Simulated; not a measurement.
**A ladder of settings on fluorite-type ZrO2, displaced supercell (96 atoms)**

Aim: see how far forces, energy, pressure and gap of fluorite-type ZrO2, displaced supercell (96 atoms) move when the settings change, and what each change costs. A setting counts as converged where the r.m.s. difference of forces stays under 1 % of the r.m.s. force.

Calculated with an electronic-structure code; Kohn-Sham DFT, PBE, PAW (set soft_2), plane waves.

## (1) Set-up

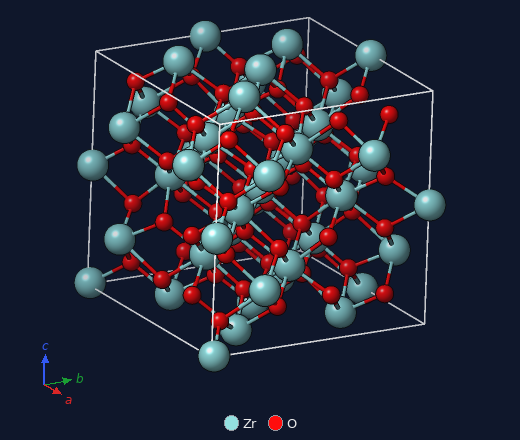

The starting structure, seen slightly off an axis (zirconium light teal, oxygen red). Some periodic images of atoms are drawn too.

The cell holds 96 atoms: 32 Zr and 64 O. Its edges and angles: a = 10.140 Å, b = 10.140 Å, c = 10.140 Å, α = 90.0°, β = 90.0°, γ = 90.0°. It derives from ZrO2 (fluorite-type), repeated 2×2×2. Fluorite-type ZrO2 (a = 5.07 Å), 2 x 2 x 2 conventional cells; every coordinate displaced by a Gaussian of 0.09 Å.

Limits known from the start: Only the Γ point is sampled in the main run, in a cell whose shortest periodic width is 10 Å.

## (2) Plane-wave single point

This run is the reference for what follows, at a cutoff of 420 eV.

input.yaml

```yaml
crystal:
  lattice:
    - [10.14, 0.0, 0.0]
    - [0.0, 10.14, 0.0]
    - [0.0, 0.0, 10.14]
  atoms:
    - { symbol: Zr, position: [0.00108, 0.01155, 0.00548] }
    - { symbol: O, position: [0.13218, 0.12372, 0.11893] }
    - { symbol: O, position: [0.38007, 0.37397, 0.37561] }
    - { symbol: Zr, position: [0.98575, 0.24968, 0.24693] }
    - { symbol: O, position: [0.10918, 0.36963, 0.36991] }
    - { symbol: O, position: [0.39033, 0.11862, 0.12613] }
    - { symbol: Zr, position: [0.23213, 0.00631, 0.26489] }
    - { symbol: O, position: [0.37596, 0.12697, 0.36677] }
    - { symbol: O, position: [0.13065, 0.37559, 0.12799] }
    - { symbol: Zr, position: [0.25489, 0.24047, 0.00208] }
    - { symbol: O, position: [0.37568, 0.37839, 0.10582] }
    - { symbol: O, position: [0.12477, 0.12594, 0.36726] }
    - { symbol: Zr, position: [0.00264, 0.00345, 0.51128] }
    - { symbol: O, position: [0.10549, 0.1234, 0.61346] }
    - { symbol: O, position: [0.37949, 0.38257, 0.88356] }
    - { symbol: Zr, position: [0.9963, 0.24402, 0.74312] }
    - { symbol: O, position: [0.12995, 0.37939, 0.87818] }
    - { symbol: O, position: [0.39155, 0.12199, 0.63368] }
    - { symbol: Zr, position: [0.24683, 0.9998, 0.74948] }
    - { symbol: O, position: [0.38569, 0.1211, 0.88277] }
    - { symbol: O, position: [0.12494, 0.36319, 0.63623] }
    - { symbol: Zr, position: [0.22687, 0.23696, 0.50547] }
    - { symbol: O, position: [0.39022, 0.36124, 0.62527] }
    - { symbol: O, position: [0.12952, 0.11552, 0.89449] }
    - { symbol: Zr, position: [0.01002, 0.50803, 0.99398] }
    - { symbol: O, position: [0.13165, 0.62865, 0.12528] }
    - { symbol: O, position: [0.37273, 0.88096, 0.36968] }
    - { symbol: Zr, position: [0.00626, 0.76179, 0.25565] }
    - { symbol: O, position: [0.11191, 0.87917, 0.37384] }
    - { symbol: O, position: [0.37779, 0.62949, 0.11973] }
    - { symbol: Zr, position: [0.2521, 0.51121, 0.23987] }
    - { symbol: O, position: [0.36568, 0.6233, 0.37722] }
    - { symbol: O, position: [0.11851, 0.8832, 0.13574] }
    - { symbol: Zr, position: [0.247, 0.75434, 0.99835] }
    - { symbol: O, position: [0.36365, 0.86728, 0.1401] }
    - { symbol: O, position: [0.1234, 0.63489, 0.36157] }
    - { symbol: Zr, position: [0.0055, 0.49017, 0.50171] }
    - { symbol: O, position: [0.12539, 0.63503, 0.63378] }
    - { symbol: O, position: [0.37849, 0.87912, 0.86793] }
    - { symbol: Zr, position: [0.99865, 0.73601, 0.76109] }
    - { symbol: O, position: [0.11955, 0.8779, 0.89329] }
    - { symbol: O, position: [0.37701, 0.62251, 0.64142] }
    - { symbol: Zr, position: [0.24545, 0.49302, 0.73715] }
    - { symbol: O, position: [0.38423, 0.6352, 0.86666] }
    - { symbol: O, position: [0.12845, 0.86905, 0.6176] }
    - { symbol: Zr, position: [0.24631, 0.76831, 0.50589] }
    - { symbol: O, position: [0.36792, 0.87375, 0.63092] }
    - { symbol: O, position: [0.10589, 0.6167, 0.8789] }
    - { symbol: Zr, position: [0.50657, 0.99583, 0.99751] }
    - { symbol: O, position: [0.63573, 0.11638, 0.13591] }
    - { symbol: O, position: [0.8739, 0.37521, 0.37468] }
    - { symbol: Zr, position: [0.50417, 0.24927, 0.25109] }
    - { symbol: O, position: [0.61997, 0.36346, 0.37164] }
    - { symbol: O, position: [0.8618, 0.11517, 0.09741] }
    - { symbol: Zr, position: [0.74817, 0.99595, 0.23869] }
    - { symbol: O, position: [0.87954, 0.12362, 0.38655] }
    - { symbol: O, position: [0.61511, 0.37097, 0.12009] }
    - { symbol: Zr, position: [0.73872, 0.26717, 0.99807] }
    - { symbol: O, position: [0.88515, 0.37128, 0.12989] }
    - { symbol: O, position: [0.63016, 0.10894, 0.39174] }
    - { symbol: Zr, position: [0.50298, 0.9843, 0.51737] }
    - { symbol: O, position: [0.62689, 0.12502, 0.61897] }
    - { symbol: O, position: [0.89272, 0.37453, 0.87438] }
    - { symbol: Zr, position: [0.50157, 0.24309, 0.74802] }
    - { symbol: O, position: [0.61406, 0.38704, 0.87368] }
    - { symbol: O, position: [0.88502, 0.12146, 0.61592] }
    - { symbol: Zr, position: [0.75683, 0.0046, 0.74762] }
    - { symbol: O, position: [0.86534, 0.12655, 0.87348] }
    - { symbol: O, position: [0.63314, 0.38167, 0.63813] }
    - { symbol: Zr, position: [0.74761, 0.25244, 0.51679] }
    - { symbol: O, position: [0.85812, 0.3789, 0.63162] }
    - { symbol: O, position: [0.62718, 0.10944, 0.86618] }
    - { symbol: Zr, position: [0.48488, 0.49072, 0.00215] }
    - { symbol: O, position: [0.61751, 0.64255, 0.14843] }
    - { symbol: O, position: [0.86645, 0.8757, 0.38836] }
    - { symbol: Zr, position: [0.50357, 0.75798, 0.24647] }
    - { symbol: O, position: [0.61349, 0.87054, 0.38167] }
    - { symbol: O, position: [0.88581, 0.6231, 0.14349] }
    [... 12 atom lines left out ...]
    - { symbol: Zr, position: [0.75284, 0.51639, 0.74308] }
    - { symbol: O, position: [0.86311, 0.64255, 0.88025] }
    - { symbol: O, position: [0.62905, 0.87845, 0.62334] }
    - { symbol: Zr, position: [0.75429, 0.7335, 0.51243] }
    - { symbol: O, position: [0.87744, 0.86482, 0.61443] }
    - { symbol: O, position: [0.61146, 0.6274, 0.86638] }
kpoints:
  mp_grid: { grid: [1, 1, 1] }
hamiltonian:
  xc: pbe
scf:
  occupations: { method: fixed }
output:
  forces: true
  stress: true
  populations: true
  dos:
    method: { smearing: { sigma: 0.15 } }
    de: 0.1
    projected: { site_lists: { O: [O], Zr: [Zr] } }
  eigenvalues: true
  bader: true
  write_density: true
  write_potential: true
  volumetric_format: npy
```

Run with:

```
$ dft run input.yaml --threads 4 --pin off --max-ram 8192MiB --backend cpu --events-out ev --progress --plain --runs-dir out
```

Numbers of over 12 decimals in the logs are rounded to 6 here.

Log:

```text
Engine: dft, aarch64-unknown-linux-gnu
Pseudopotentials: kind: paw
Pseudopotential: Zr, paw, valence charge 12, recommended cutoff 420 eV (normal), Zr.paw
Pseudopotential: O, paw, valence charge 6, recommended cutoff 420 eV (normal), O.paw
[... 5 lines on functional and potentials left out ...]
Crystal: 96 atoms, lattice volume = 1042.591 Å³
Basis set: ecut = 420 eV, 20341 PW (Γ), exchange–correlation on 144×144×144 points (8 copies of the dense FFT grid, shifted against one another)
Bands: 480, of which v1, the nominal top of the filled ones, is band 384 counted from 1 (383 counted from 0)
Symmetry: 1 space group operations
Space group: P1 (ITA 1), of the structure as read, at distance tolerance 1.0e-4 Å
k-points: 1
[... 5 lines on functional and potentials left out ...]
Initial density: superposition of atomic densities (neutral atoms: chi_scale 0, normalization atom), corrected by the library's trained network
Initial wavefunctions: pseudopotential atomic-orbital guess
Functional: x = pbe(κ = 0.804, μ = 0.219515), c = pbe(β = 0.066725)
SCF iter   1: F=—  HF=-170340.615768 eV  |F-HF|=—  |Δ(HF+E_count)|=         —  Δρ=6.06e-3  dr2=5.07e-1  ethr=1.77e-3  ⟨swp⟩=5.0  Hψ=1568  notcnv=0  defer=92
preconditioner: auto → Resta (q_TF=auto, 2.593 Å⁻¹)  ε∞=4.4  [insulator: Δε(μ)=2.227 eV  Ē_g=16.629 eV  n_scr=304 (ndim 8)  ℏωp=30.5 eV  f_vac=0.021  ε∞_Penn≈4.4]
SCF iter   2: F=—  HF=-170340.520858 eV  |F-HF|=—  |Δ(HF+E_count)|=   9.49e-2  Δρ=2.66e-3  dr2=4.42e-2  ethr=6.60e-5  ⟨swp⟩=2.0  Hψ=758  notcnv=0  defer=94
SCF iter   3: F=—  HF=-170340.516968 eV  |F-HF|=—  |Δ(HF+E_count)|=   3.89e-3  Δρ=1.13e-3  dr2=1.14e-2  ethr=5.75e-6  ⟨swp⟩=2.0  Hψ=611  notcnv=0  defer=94
SCF iter   4: F=—  HF=-170340.518354 eV  |F-HF|=—  |Δ(HF+E_count)|=   1.39e-3  Δρ=5.35e-4  dr2=2.60e-3  ethr=1.49e-6  ⟨swp⟩=2.0  Hψ=585  notcnv=0  defer=94
SCF iter   5: F=—  HF=-170340.518406 eV  |F-HF|=—  |Δ(HF+E_count)|=   5.17e-5  Δρ=1.39e-4  dr2=2.10e-4  ethr=3.38e-7  ⟨swp⟩=2.0  Hψ=643  notcnv=0  defer=94
SCF iter   6: F=—  HF=-170340.518428 eV  |F-HF|=—  |Δ(HF+E_count)|=   2.21e-5  Δρ=4.28e-5  dr2=2.02e-5  ethr=2.73e-8  ⟨swp⟩=2.0  Hψ=644  notcnv=0  defer=92
SCF iter   7: F=—  HF=-170340.521096 eV  |F-HF|=—  |Δ(HF+E_count)|=   2.67e-3  Δρ=3.09e-5  dr2=8.85e-6  ethr=2.63e-9  ⟨swp⟩=2.0  Hψ=739  notcnv=0  defer=92
SCF iter   8: F=—  HF=-170340.521097 eV  |F-HF|=—  |Δ(HF+E_count)|=   5.95e-7  Δρ=7.27e-6  dr2=4.38e-7  ethr=1.15e-9  ⟨swp⟩=2.0  Hψ=644  notcnv=0  defer=92
SCF iter   9: F=—  HF=-170340.521097 eV  |F-HF|=—  |Δ(HF+E_count)|=   6.26e-7  Δρ=3.98e-6  dr2=1.45e-7  ethr=1.30e-11  ⟨swp⟩=18.0  Hψ=3841  notcnv=0
SCF iter  10: F=-170340.521097 eV  HF=-170340.521097 eV  |F-HF|=9.60e-10  |Δ(HF+E_count)|=   8.41e-9  Δρ=1.48e-6  dr2=1.96e-8  ethr=1.30e-11  ⟨swp⟩=8.0  Hψ=2820  notcnv=0
SCF 1 converged in 10 iterations: F = -170340.521097 eV  dr2 = 1.96e-8
  greatest PAW one-centre occupation: 0.995 electrons in one spin orbital (limit 2), on the Zr atom at site 75 (counted from 0), in its partial waves of l = 0
SCF converged after 10 iterations
Free energy (F): -170340.521097 eV
Harris-Foulkes:  -170340.521097 eV  (|F-HF|=9.60e-10)
Internal energy: -170340.521097 eV  (E = F + TS)
E sigma→0 (E₀):  -170340.521097 eV
Fermi energy:    13.162658 eV
--- Per-component energies (eV) ---
  E_band       = -1798.720828
  E_kinetic    = 22121.119524
  E_local      = -37041.719352  (includes V_loc(G=0)·N_el)
  E_nonlocal   = 5491.426364
  E_hartree    = 12363.927808
  E_xc         = -10008.163742
  E_vxc        = -12285.301148  (∫ρ·V_xc dr)
  E_paw        = -104615.461417  (= ΣΔE_a)
  E_vpaw       = -4812.255783  (= ΣTr[D̂ρ^β])
  E_aug_tail   = 0.159947  (compensation charges beyond the density's cutoff)
  E_ewald      = -58651.810229
  E_smearing   = -0.000000  (= −TS)
  E_closure    = 0.000000  (closes the sum)
  Σ components = -170340.521097   (vs F -170340.521097, Δ=0.00e0)
--- Forces (eV/Å), atoms counted from 1 ---
  atom   1  Zr    -0.59451134    -2.19987452    -0.03919475
  atom   2  O     -0.95867227     0.78249411     1.80534095
  atom   3  O     -1.39565642     0.40859531    -0.56748149
  atom   4  Zr     0.72108437    -0.13386806     0.44463562
  atom   5  O      1.21332160     0.30256828     2.39241410
  atom   6  O     -1.08969089     0.94046662    -0.48568796
  atom   7  Zr     4.64460426    -1.76143632    -2.81090230
  atom   8  O     -1.40982037     0.27653675     1.82236250
  atom   9  O     -0.46906708    -0.07331404    -0.19457080
  atom  10  Zr     0.89245050     1.21632495     0.82928545
  atom  11  O     -1.48225831    -1.71196223     4.00877578
  atom  12  O     -1.07273276     1.06428759     2.21866335
  atom  13  Zr    -4.06225376    -4.57399890    -4.64315202
  atom  14  O      4.21263383     0.87085102     3.10345753
[...]
atom  95  O      0.69617932     1.11387154     2.36199274
  atom  96  O      2.62323692     0.61387063     0.25324294
  max |Σ_I F_I| component: 4.87e-5 eV/Å
--- Stress (GPa, compression-positive) ---
       14.388882       0.734179      -1.294280
        0.734179      14.683634       0.705525
       -1.294280       0.705525      14.711925
  P = ⅓ Tr σ = 14.5948 GPa (145.948 kbar)
--- Band table (eV) ---
  k-point 0: bands = ["-36.6142", "-36.5849", "-36.5614", "-36.4745", [... 464 levels ...], "18.6840", "18.7466", "18.8073", "18.8202", "18.8327", "18.8925", "18.9028", "18.9379", "19.0200", "19.0454", "19.0667", "19.0975"]
--- Löwdin populations: 96 sites ---
  site symbol       q [e]
     0     Zr     10.5810
     1      O      6.6654
     2      O      6.7239
[...]
95      O      6.7010
  spilling = 0.004450 (of n_electrons = 768.000000)
--- Bader charges: 96 sites ---
  site symbol  charge [e]  shift [e]
     0     Zr      2.6310     0.0007
     1      O     -1.3092     0.0001
     2      O     -1.3187     0.0003
[...]
95      O     -1.3008     0.0003
  estimated error of the sums over rays = 5.5e-4 e
```

Run time: 3.2 min. Hardware: 4 threads of Arm Neoverse V2, shared host; peak memory 1.6 GiB; 13 min of CPU time.

Read from the output:

```yaml
free_energy: -170340.5211 eV
free_energy_per_atom: -1774.3804 eV/atom
scf_cycles: 10
pressure: 14.59 GPa
r_m_s_force_component: 1.954 eV/Å
longest_force: 7.68 eV/Å
fermi_energy: 13.16 eV
spacing_of_highest_filled_and_lowest_empty_level: 1.955 eV
spilling_of_the_projection: 0.00445
```

The r.m.s. force component of 2.0 eV/Å and the pressure of 15 GPa set the scale for the differences below.

## (3) K-mesh 2×2×2

Large cells are often run on few k-points; this run checks whether the reference had enough.

input.yaml, the sections that differ from step 2:

```yaml
kpoints:
  mp_grid: { grid: [2, 2, 2] }
output:
  forces: true
  stress: true
  populations: intrinsic
  dos:
    method: { smearing: { sigma: 0.15 } }
    de: 0.1
    projected: { site_lists: { O: [O], Zr: [Zr] } }
  eigenvalues: true
# crystal, hamiltonian, scf: as in step 2
```

Log:

```text
[...]
Crystal: 96 atoms, lattice volume = 1042.591 Å³
Basis set: ecut = 420 eV, 20341 PW (Γ), exchange–correlation on 144×144×144 points (8 copies of the dense FFT grid, shifted against one another)
Bands: 480, of which v1, the nominal top of the filled ones, is band 384 counted from 1 (383 counted from 0)
Symmetry: 1 space group operations
[...]
k-points: 8
[...]
SCF iter   1: F=—  HF=-170342.523003 eV  |F-HF|=—  |Δ(HF+E_count)|=         —  Δρ=4.35e-3  dr2=2.65e-1  ethr=1.77e-3  ⟨swp⟩=4.5  Hψ=12471  notcnv=0  defer=722
[...]
SCF iter   8: F=—  HF=-170342.483701 eV  |F-HF|=—  |Δ(HF+E_count)|=   3.13e-7  Δρ=7.28e-6  dr2=4.31e-7  ethr=4.93e-10  ⟨swp⟩=2.0  Hψ=5155  notcnv=0  defer=728
SCF iter   9: F=-170342.483702 eV  HF=-170342.483702 eV  |F-HF|=1.74e-8  |Δ(HF+E_count)|=   3.22e-7  Δρ=1.95e-6  dr2=4.36e-8  ethr=1.30e-11  ⟨swp⟩=13.8  Hψ=18782  notcnv=0
SCF 1 converged in 9 iterations: F = -170342.483702 eV  dr2 = 4.36e-8
[...]
SCF converged after 9 iterations
Free energy (F): -170342.483702 eV
[...]
Internal energy: -170342.483702 eV  (E = F + TS)
E sigma→0 (E₀):  -170342.483702 eV
Fermi energy:    13.106271 eV
[...]
Σ components = -170342.483702   (vs F -170342.483702, Δ=0.00e0)
--- Forces (eV/Å), atoms counted from 1 ---
  atom   1  Zr    -0.58003586    -2.24857655    -0.16147739
  atom   2  O     -0.99264230     0.79980735     1.85723437
  atom   3  O     -1.42028356     0.37834410    -0.57267154
  atom   4  Zr     0.82044000    -0.19848238     0.44556844
[...]
atom  96  O      2.57553044     0.63059099     0.32994597
  max |Σ_I F_I| component: 2.87e-5 eV/Å
--- Stress (GPa, compression-positive) ---
       13.959865       0.736008      -1.323368
        0.736008      14.281376       0.736163
       -1.323368       0.736163      14.208417
  P = ⅓ Tr σ = 14.1499 GPa (141.499 kbar)
--- Band table (eV; the first three rows and the last of 8) ---
[...]
--- intrinsic populations: 96 sites ---
  site symbol       q [e]
     0     Zr     10.6039
     1      O      6.7060
     2      O      6.7645
[...]
95      O      6.7432
  spilling = -0.000000 (of n_electrons = 768.000000)
```

Elapsed: 3.2 min, on 4 threads; peak memory 5.9 GiB.

The program notes that it cut back its work space to fit the memory limit.

Forces differ from the reference by 52 meV/Å r.m.s., 2.7 % of their size, over a tolerance of 1 %; the energy by -20 meV/atom, the pressure by -0.44 GPa and the gap by +0.064 eV. This is the tighter run, so the reference isn't converged in this setting (nor is this run shown to be).

## (4) Support functions medium

The cell is solved in localised support functions. Besides, the program derives a nominal cutoff of 464 eV for this run, against the reference's 420.

This step: Kohn-Sham DFT, PBE, PAW (set soft_2), localised support functions (medium).

input.yaml, the sections that differ from step 3:

```yaml
kpoints:
  mp_grid: { grid: [1, 1, 1] }
scf:
  occupations: { method: fixed }
  eigensolver: { kind: { support_functions: { accuracy: medium } } }
  max_iter: 150
output:
  forces: true
  stress: true
  populations: true
  dos:
    method: { smearing: { sigma: 0.15 } }
    de: 0.1
    projected: { site_lists: { O: [O], Zr: [Zr] } }
  eigenvalues: true
# crystal, hamiltonian: as in step 3
```

Log:

```text
Warning: scf.eigensolver.kind.support_functions: disabling space-group detection — the functions' gradient is summed over unrotated k-points, so no spatial operation reduces the k-mesh or symmetrises the density; time reversal is kept, so that k and −k are solved as one point where they differ and the mesh holds both, and exact exchange and, on two spinor components, a DFT+U term hold to it where the run has them: [...]
Warning: basis.ecutwfc = 464 eV, auto-derived: no grid that the accuracy of the support functions lays serves the files at the lower one that their records recommend; a deck with other species or settings can derive another value
settings of this run that can trade accuracy for cost: scf.eigensolver.kind.support_functions [...]
[...]
Crystal: 96 atoms, lattice volume = 1042.591 Å³
Basis set: ecut = 464 eV, 23703 PW (Γ), exchange–correlation on 150×150×150 points (8 copies of the dense FFT grid, shifted against one another)
Bands: 461, of which v1, the nominal top of the filled ones, is band 384 counted from 1 (383 counted from 0)
Symmetry: 1 space group operations
k-points: 1
[...]
SCF iter   1: F=—  HF=-170286.984984 eV  |F-HF|=—  |Δ(HF+E_count)|=         —  Δρ=9.50e-2  dr2=8.49e1  ethr=1.00e-1
[...]
SCF iter  11: F=—  HF=-170340.967713 eV  |F-HF|=—  |Δ(HF+E_count)|=   4.94e-3  Δρ=1.83e-5  dr2=3.08e-6  ethr=1.17e-8  κ⁻¹=4.1e-6(r=7)
SCF iter  12: F=-170340.971501 eV  HF=-170340.971501 eV  |F-HF|=6.25e-8  |Δ(HF+E_count)|=   3.79e-3  Δρ=8.71e-6  dr2=8.98e-7  ethr=4.01e-10
SCF 1 converged in 12 iterations: F = -170341.011934 eV  dr2 = 8.98e-7
[...]
output.dos: on the support functions the solved levels are converged up to 3.946 eV from the Fermi level, so that the curves end at 3.073 eV, below the run's highest bands: a larger scf.n_extra_bands or scf.max_iter (beside forces or a stress its default or more) can extend them
SCF converged after 12 iterations
Stability not checked: this state was not tested for a lower state beside it, because the mixer in use, unlike msr1, does not test its closes by its own steps (another_mixer; see scf.mixing.algorithm and scf.lower_state_search)
Free energy (F): -170341.011934 eV
[...]
Internal energy: -170341.011934 eV  (E = F + TS)
E sigma→0 (E₀):  -170341.011934 eV
Fermi energy:    13.163000 eV
[...]
Σ components = -170341.011934   (vs F -170341.011934, Δ=0.00e0)
--- Forces (eV/Å), atoms counted from 1 ---
  atom   1  Zr    -0.59211599    -2.19668294    -0.03655802
  atom   2  O     -0.95747919     0.78247628     1.80367559
  atom   3  O     -1.39592102     0.40889151    -0.56702378
  atom   4  Zr     0.71625935    -0.12952159     0.44661460
[...]
atom  96  O      2.62359661     0.61661822     0.25108276
  max |Σ_I F_I| component: 3.48e-3 eV/Å
--- Stress (GPa, compression-positive) ---
       14.390253       0.733127      -1.291923
        0.733127      14.681098       0.703975
       -1.291923       0.703974      14.711072
  P = ⅓ Tr σ = 14.5941 GPa (145.941 kbar)
--- Band table (eV) ---
[...]
--- Löwdin populations: 96 sites ---
  site symbol       q [e]
     0     Zr     10.5813
     1      O      6.6649
     2      O      6.7234
[...]
95      O      6.7005
  spilling = 0.004471 (of n_electrons = 768.000000)
[...]
```

Run time: 2.4 min. Hardware: 4 threads; peak memory 3.7 GiB.

The program notes that the band table was not solved further than the SCF left it and it switched symmetry off.

Keys that differ from the reference: support_functions.accuracy = "medium" and scf.max_iter = 150.

Forces differ from the reference by 2.2 meV/Å r.m.s., 0.11 % of their size, well within a tolerance of 1 %; the energy by -5.1 meV/atom. The two runs also began from different starting densities, which bears on cycles and time.

(Part 1 of 3 ends here.)

[Logs are printed without paths, hosts, clocks, repeated set-up lines and the standing remarks that a program may print on its own settings, such as how far it seeks lower states.]

[Hosts, paths, dates, database ids (printed as entryN), source tags and the programs' standing remarks are cut or masked in the printed files.]
